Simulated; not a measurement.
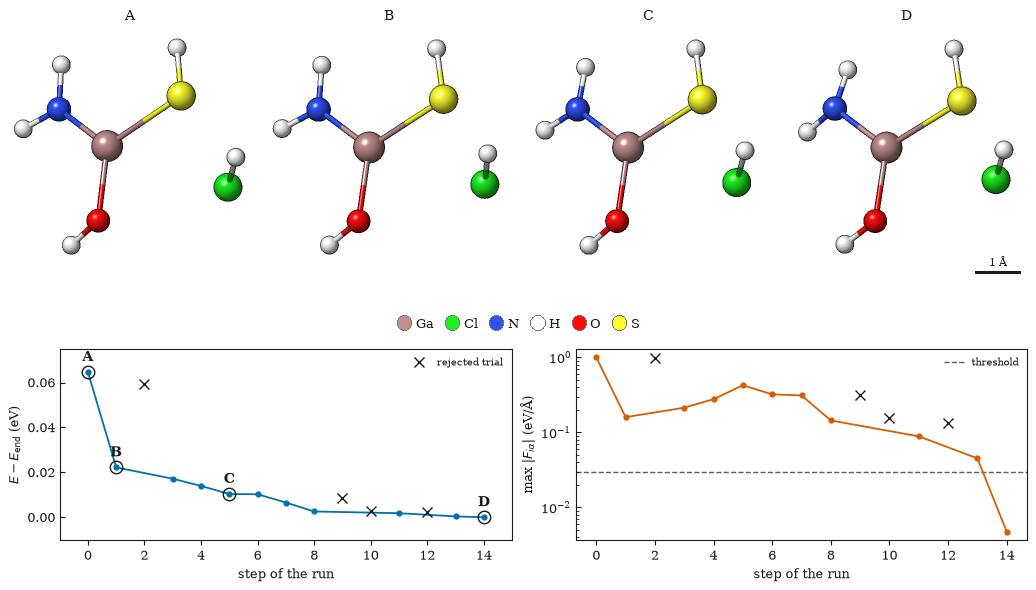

Frames of a relaxation of GaNH5SOCl, marked on the history of the run. The picture is a ball-and-stick view, seen face on.

The run was meant to prepare an end point of a later path (reaction) calculation, from a guessed geometry; whether the relaxed structure still is that end point isn't judged here.

All numbers below come from an electronic-structure code, RKS PBE0/def2-SVP.

The input:
```yaml
crystal:
  periodic: [false, false, false]
  atoms:
    - { symbol: Ga, position_ang: [-0.008786, 0.68225, -0.279649] }
    - { symbol: Cl, position_ang: [-0.077202, -0.321616, 3.008228] }
    - { symbol: "N", position_ang: [1.575679, 0.037992, -0.854463] }
    - { symbol: H, position_ang: [1.687054, -0.818315, -1.382542] }
    - { symbol: H, position_ang: [2.440011, 0.563405, -0.793176] }
    - { symbol: O, position_ang: [-1.59392, -0.063734, -0.58254] }
    - { symbol: H, position_ang: [-1.565698, -0.971599, -0.900403] }
    - { symbol: S, position_ang: [-0.154741, 2.68287, 0.752489] }
    - { symbol: H, position_ang: [1.18642, 2.784776, 0.919707] }
    - { symbol: H, position_ang: [-0.314516, 0.95277, 2.67985] }
basis:
  gaussian: { orbitals: def2-SVP }
hamiltonian:
  xc: pbe0
relax:
  f_tol: 0.03
  max_steps: 50
output:
  orbitals: {}
```

Run as
```bash
dft run input.yaml --threads 4 --pin off --max-ram 5120MiB --backend cpu --events-out ev --progress --plain --runs-dir out
```

Describe the path.

Answer. The atom that moves furthest after the best rigid fit is H5 (0.29 Å). Largest moves by element: H 0.29 Å, Cl 0.26 Å, S 0.15 Å, N 0.09 Å, Ga 0.06 Å, O 0.04 Å. Near-neighbour distances that change, for instance: Ga1–Cl2 3.438 → 3.192 Å, Ga1–S8 2.256 → 2.230 Å, Cl2–H10 1.337 → 1.312 Å, Ga1–N3 1.804 → 1.814 Å. Among the angles between lasting bonds that change: Ga1–N3–H4 124.4° → 120.0°, Ga1–N3–H5 123.0° → 119.8°. Over 10 accepted moves (14 points after the start) the energy falls by 0.065 eV. The largest force component goes from 1 to 0.0047 eV/Å. The line search rejected the trial steps at points 2, 9, 10, 12 of the run, counted from 0. The run took 27 s on 4 threads of Intel(R) Xeon(R) Platinum 8488C (Sapphire Rapids), on a shared host, peak memory 0.35 GiB. From step 0 to 1: H10 moves most (0.20 Å), energy −0.043 eV. From step 1 to 5: Cl2 moves most (0.17 Å), energy −0.012 eV. From step 5 to 14: Cl and H atoms move most (0.10 Å), energy −0.010 eV.

Limits of the set-up: the start holds two separate molecules, 2.6 Å apart at their closest, whose relative position is a soft coordinate and is computed without a dispersion correction.
